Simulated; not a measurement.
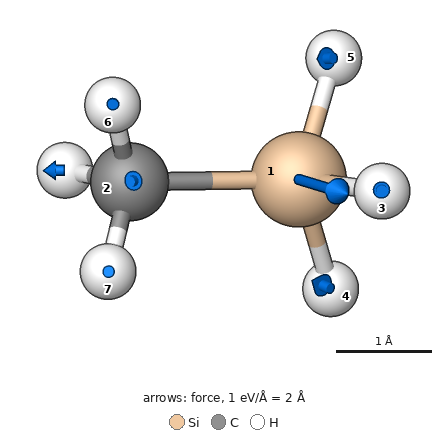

Starting geometry of CH6Si with the computed forces as blue arrows. Style: ball-and-stick. Shown at a tilt.

The calculation used RKS PBE0-D4/def2-TZVP. Set-up: force threshold 0.005 eV/Å; at most 200 steps.

What follows when this structure is relaxed?

Answer. It isn't relaxed: the largest force vector, on the Si atom, is 0.57 eV/Å. The final displacements follow the starting forces only in part (cosine between the two patterns 0.48). Over 3 geometry steps the energy falls by 0.35 kcal/mol. The largest force component goes from 0.5 to 0.0021 eV/Å. The atom that moves furthest after the best rigid fit is an H atom (0.049 Å). By element the largest moves are H 0.049 Å, Si 0.042 Å, C 0.007 Å. Near-neighbour distances that change, for instance: H–Si 1.495 → 1.488 Å. Bond angles that change, for instance: C–Si–H 107.9° → 110.7°, C–Si–H 112.8° → 110.7°. The run took of the order of 7 core-seconds on a shared host.

Hardware used: 4 threads of AMD EPYC 7R13. The machine was shared with other jobs. The program was a development build.
